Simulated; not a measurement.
# BH4N (SMILES BN): HF/3-21G

What is the vertical ionisation energy of BH4N at HF/3-21G? 

The results are computed with an electronic-structure code.

### 1 The structure to begin with

The species is BH4N (6 atoms), typed as a singlet with charge 0. As SMILES, `BN`. Geometry: relaxed at PBE0-D4/def2-TZVP.

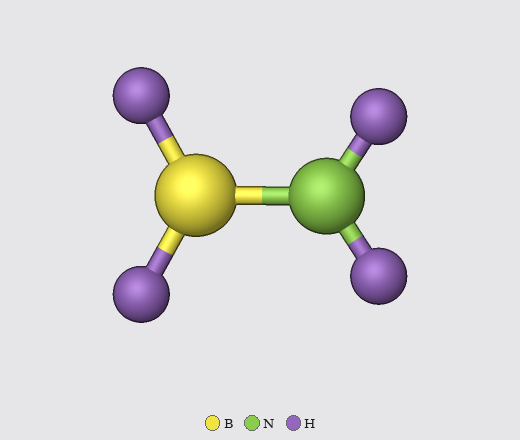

The structure, seen from a chosen angle (boron yellow, nitrogen green, hydrogen purple).

### 2 A single-point energy at HF/3-21G

run.yaml

```yaml
crystal:
  periodic: [false, false, false]
  atoms:
    - symbol: B
      position_ang: [-0.128200, -0.679600, -0.025600]
    - symbol: N
      position_ang: [0.146100, 0.677400, 0.010800]
    - symbol: H
      position_ang: [0.225800, -1.368000, 0.887500]
    - symbol: H
      position_ang: [-0.712000, -1.128700, -0.969200]
    - symbol: H
      position_ang: [-0.121600, 1.313700, -0.720800]
    - symbol: H
      position_ang: [0.632000, 1.121400, 0.771300]
basis:
  gaussian: {orbitals: 3-21G.json}
hamiltonian: {xc: hf}
accuracy: high
output: {orbitals: {seedname: orbitals}}
```

The basis set 3-21G is read from a file made from the Basis Set Exchange's data (not shown).

On the command line:

```sh
$ dft run run.yaml --threads 1 --pin off --max-ram 3480MiB --events-out events.jsonl --progress --plain --runs-dir runs
```

Log:

```text
Warning: RAYON_NUM_THREADS=1 ignored (pool sized by the plan → 1); use --threads N
Functional definition: HF
  name "HF"
  exchange = exact_x
  correlation = 0
594 factors; integrals over basis functions are off by at most 2.8e-9 eV
mean field evaluation 1: about -2204.2115 eV, gradient 2.2e1 eV
mean field evaluation 2: about -2204.2054 eV, gradient 2.2e1 eV
mean field evaluation 4: about -2205.2844 eV, gradient 2.0e0 eV
mean field evaluation 8: about -2205.2949 eV, gradient 1.6e-4 eV
mean field -2205.29492365 eV, -81.0430936414 hartree, gradient 1.7e-8 eV, S^2 0.000000; 0 other end points of the search recorded, 0 dependent functions left out
reference -2205.29492365 eV, -81.0430936414 hartree; 8, 8 occupied and 18, 18 virtual orbitals, 594 factors
Total energy: -2205.29492365 eV, -81.0430936414 hartree
```

Run time: 0.14 s. Hardware: 1 thread of Arm Neoverse V1, shared host.

### 3 The doublet cation at the same level

molecule.yaml

```yaml
crystal:
  periodic: [false, false, false]
  atoms:
    - {symbol: B, position_ang: [-0.128200, -0.679600, -0.025600]}
    - {symbol: "N", position_ang: [0.146100, 0.677400, 0.010800]}
    - {symbol: H, position_ang: [0.225800, -1.368000, 0.887500]}
    - {symbol: H, position_ang: [-0.712000, -1.128700, -0.969200]}
    - {symbol: H, position_ang: [-0.121600, 1.313700, -0.720800]}
    - {symbol: H, position_ang: [0.632000, 1.121400, 0.771300]}
basis:
  gaussian: {orbitals: 3-21G.json}
accuracy: high
output: {orbitals: {seedname: orbitals}}
magnetization: {spin_polarized: true, initial_magnetization: 1}
total_charge: 1
hamiltonian: {xc: hf}
```

The basis set 3-21G is read from a file made from the Basis Set Exchange's data (not shown).

On the command line:

```sh
$ dft run molecule.yaml --threads 1 --pin off --max-ram 3480MiB --events-out events.jsonl --progress --plain --runs-dir runs
```

Log:

```text
Warning: RAYON_NUM_THREADS=1 ignored (pool sized by the plan → 1); use --threads N
Functional definition: HF
  name "HF"
  exchange = exact_x
  correlation = 0
594 factors; integrals over basis functions are off by at most 2.8e-9 eV
mean field evaluation 1: about -2189.2501 eV, gradient 3.3e1 eV
mean field evaluation 2: about -2189.2458 eV, gradient 3.3e1 eV
mean field evaluation 4: about -2193.8086 eV, gradient 2.4e0 eV
mean field evaluation 8: about -2193.8882 eV, gradient 7.5e-2 eV
mean field evaluation 16: about -2192.6456 eV, gradient 2.0e1 eV
mean field evaluation 32: about -2193.9688 eV, gradient 6.2e0 eV
mean field evaluation 64: about -2192.2069 eV, gradient 3.3e0 eV
mean field -2195.58039943 eV, -80.6860914613 hartree, gradient 2.2e-8 eV, S^2 0.756288; 1 other end points of the search recorded, 0 dependent functions left out
reference -2195.58039943 eV, -80.6860914613 hartree; 8, 7 occupied and 18, 19 virtual orbitals, 594 factors
Total energy: -2195.58039943 eV, -80.6860914613 hartree
```

Run time: 0.3 s. Hardware: 1 thread of Arm Neoverse V1, shared host.

### 4 What came out

Level: HF/3-21G.

| quantity | value |
| --- | --- |
| singlet BH4N: total energy | -81.04309 Eh |
| singlet BH4N: HOMO energy | -11.85 eV |
| singlet BH4N: LUMO energy | 4.72 eV |
| singlet BH4N: HOMO–LUMO gap | 16.58 eV |
| doublet cation: total energy | -80.68609 Eh |
| doublet cation: HOMO energy (highest over α and β) | -19.79 eV |
| doublet cation: LUMO energy (lowest over α and β) | -8.19 eV |
| doublet cation: ⟨S²⟩ | 0.756 |
| vertical ionisation energy (to the doublet cation) | 9.715 eV |

**Reading.** Removing an electron at fixed nuclei costs 9.71 eV (224 kcal/mol). −ε(HOMO) before ionisation, 11.85 eV, is 2.14 eV above this ionisation energy.
